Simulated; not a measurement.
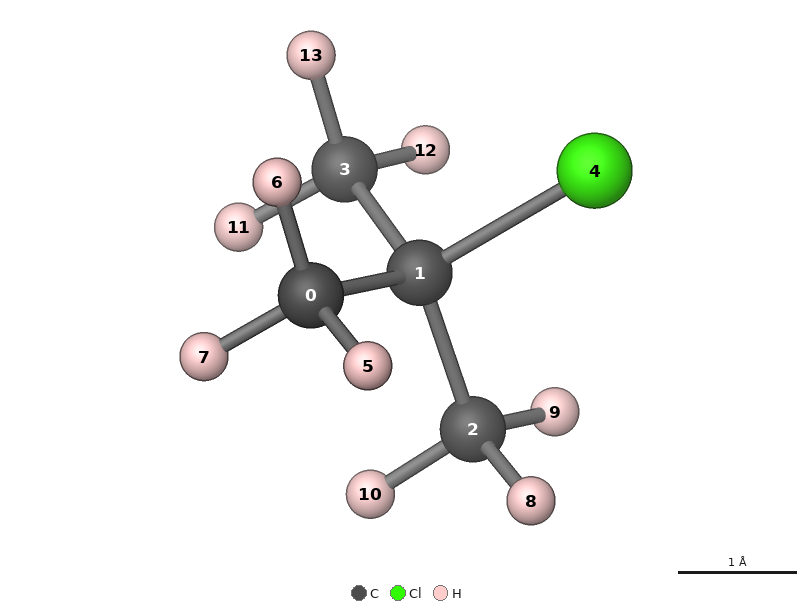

The structure as it stands in the input. Atoms are numbered from 0, in the order of the input.

Input file:

```yaml
crystal:
  periodic: [false, false, false]
  atoms:
    - {symbol: C, position_ang: [-1.326809, 0.548483, 0.218676]}
    - {symbol: C, position_ang: [0.117873, 0.272351, -0.147869]}
    - {symbol: C, position_ang: [0.967564, 0.027373, 1.083284]}
    - {symbol: C, position_ang: [0.232399, -0.868516, -1.139350]}
    - {symbol: Cl, position_ang: [0.764965, 1.766278, -0.964070]}
    - {symbol: H, position_ang: [-1.401378, 1.397224, 0.899866]}
    - {symbol: H, position_ang: [-1.920793, 0.764231, -0.670468]}
    - {symbol: H, position_ang: [-1.750573, -0.330897, 0.713315]}
    - {symbol: H, position_ang: [0.910743, 0.872006, 1.771269]}
    - {symbol: H, position_ang: [2.012437, -0.128959, 0.811721]}
    - {symbol: H, position_ang: [0.606979, -0.866402, 1.601647]}
    - {symbol: H, position_ang: [-0.148436, -1.786895, -0.682073]}
    - {symbol: H, position_ang: [1.271541, -1.031876, -1.428213]}
    - {symbol: H, position_ang: [-0.349512, -0.663800, -2.039033]}
basis:
  gaussian: {orbitals: "6-31G*"}
magnetization: {spin_polarized: true, initial_magnetization: 0}
hamiltonian: {xc: {name: revPBE}, dispersion: d4}
md: {timestep: 0.5 fs, n_steps: 20, ensemble: nvt_nose_hoover, temperature: 1000, initial_velocities: maxwell_boltzmann, seed: 316}
```

Command:

```sh
dft run in.yaml --threads 4 --pin off --events-out ev --progress --plain --max-ram 10444MiB
```

Output (its end):

```
mean field -16813.18399185 eV, -617.8731153149 hartree, gradient 1.7e-5 eV, S^2 0.000000; 1 other end points of the search recorded, 0 dependent functions left out
the calculation of the forces begins
reference -16813.18402072 eV, -617.8731163762 hartree; 25, 25 occupied and 72, 72 virtual orbitals, 1295 factors
md step    20: t =    10.00 fs  T =   559.5 K  F+E_penalty+E_count = -16814.23534514 eV  E_kin = 0.867820 eV  conserved = -16813.36992866 eV  (30 SCF iters, 3 dispersion substeps)
Total energy: -16814.23537401 eV, -617.9117528970 hartree
Atom 0 at    -1.242793     0.558360     0.213666 Å, force    -1.293986     0.007279    -1.126662 eV/Å
Atom 1 at     0.217382     0.293664    -0.226935 Å, force    -2.368213    -0.568418     2.535136 eV/Å
Atom 2 at     0.924344     0.060197     1.073296 Å, force     0.944631    -0.023345     0.514255 eV/Å
Atom 3 at     0.223170    -0.850780    -1.151136 Å, force    -2.042864    -2.906076     0.624427 eV/Å
Atom 4 at     0.731890     1.738749    -0.930191 Å, force     1.647776     2.945464    -1.934834 eV/Å
Atom 5 at    -1.413480     1.457192     0.820059 Å, force     0.501851     0.213440     0.090963 eV/Å
Atom 6 at    -1.904455     0.690226    -0.698691 Å, force     0.398388    -0.320451     0.729602 eV/Å
Atom 7 at    -1.578095    -0.287952     0.819625 Å, force    -0.380739    -0.338898    -0.044784 eV/Å
Atom 8 at     0.844230     0.937493     1.724767 Å, force    -0.066147     0.126890     0.137359 eV/Å
Atom 9 at     1.979677    -0.162107     0.950709 Å, force     0.660767    -0.119260    -0.142409 eV/Å
Atom 10 at     0.461844    -0.787668     1.559750 Å, force    -0.211578    -0.579714     0.476436 eV/Å
Atom 11 at    -0.330673    -1.771563    -0.638587 Å, force     1.104429     1.529876    -0.700812 eV/Å
Atom 12 at     1.167996    -1.205016    -1.479237 Å, force     1.464012    -0.263913    -0.318161 eV/Å
Atom 13 at    -0.394693    -0.651916    -2.010585 Å, force    -0.358326     0.297127    -0.840515 eV/Å
Dipole moment:    -0.119551    -0.310483     0.156851 e Å
```

The run converged.

Time and hardware: a run of the calculation behind this (14 atoms in its input) took 22 s of wall time on 4 threads of Intel Xeon 6975P-C. The host was shared, so the time is rough. The program was a development build.
